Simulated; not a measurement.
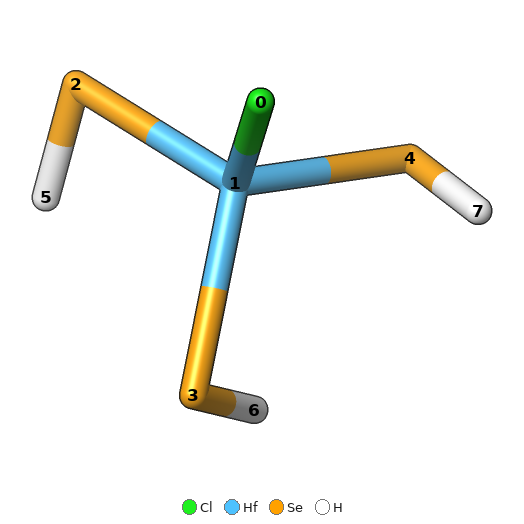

The structure as it stands in the input. Atoms are numbered from 0, in the order of the input.

The calculation was set up as follows.

```yaml
crystal:
  periodic: [false, false, false]
  atoms:
    - {symbol: Cl, position_ang: [-2.382762, -1.147884, 1.193835]}
    - {symbol: Hf, position_ang: [-0.367905, -0.344210, 0.363115]}
    - {symbol: Se, position_ang: [1.604143, -1.327454, 1.648532]}
    - {symbol: Se, position_ang: [-0.330534, 2.213245, 0.481561]}
    - {symbol: Se, position_ang: [0.026810, -1.067976, -2.052912]}
    - {symbol: H, position_ang: [2.247647, -0.009240, 1.503563]}
    - {symbol: H, position_ang: [0.486668, 2.163643, -0.744536]}
    - {symbol: H, position_ang: [-1.284066, -0.480134, -2.393148]}
basis:
  gaussian: {orbitals: def2-SVP}
hamiltonian: {xc: {name: r2SCAN}}
md: {timestep: 1 fs, n_steps: 50, ensemble: nvt_langevin, temperature: 500, initial_velocities: maxwell_boltzmann, friction: 0.01, seed: 646}
```

It was started with:

```sh
dft run in.yaml --threads 4 --pin off --events-out ev --progress --plain --max-ram 11315MiB
```

What the program printed (its end):

```
mean field -209904.63895174 eV, -7713.8532030019 hartree, gradient 1.1e-5 eV, S^2 0.000000; 1 other end points of the search recorded, 0 dependent functions left out
the calculation of the forces begins
reference -209904.63897372 eV, -7713.8532038099 hartree; 67, 67 occupied and 94, 94 virtual orbitals, 1721 factors
md step    50: t =    50.00 fs  T =   469.4 K  F+E_penalty+E_count = -209904.63895174 eV  E_kin = 0.485411 eV  (51 SCF iters)
Total energy: -209904.63897372 eV, -7713.8532038099 hartree
Atom 0 at    -2.223721    -1.142047     1.228284 Å, force    -0.294608     0.070228     0.123802 eV/Å
Atom 1 at    -0.287331    -0.266429     0.301949 Å, force    -0.399066    -1.077727    -1.182576 eV/Å
Atom 2 at     1.544763    -1.391800     1.606826 Å, force     0.535379    -0.245232     0.225957 eV/Å
Atom 3 at    -0.267285     2.197410     0.675491 Å, force     0.075432     1.178310     0.096666 eV/Å
Atom 4 at    -0.098156    -1.252438    -2.148012 Å, force    -0.361034     0.355603    -0.055677 eV/Å
Atom 5 at     2.283574    -0.172945     1.984459 Å, force    -0.063466     0.001052    -0.084686 eV/Å
Atom 6 at     0.819848     2.645373    -0.227728 Å, force    -0.166747    -0.249636     0.056720 eV/Å
Atom 7 at    -1.354508    -0.917831    -2.937991 Å, force     0.674109    -0.032598     0.819793 eV/Å
Dipole moment:     0.156147     0.385569    -0.058109 e Å
```

The calculation finished and met its thresholds.

Timing: the run behind this (8 atoms in its input) took 6 min on 4 threads of Arm Neoverse V1. The host was shared, so the time is rough. The program was a development build.
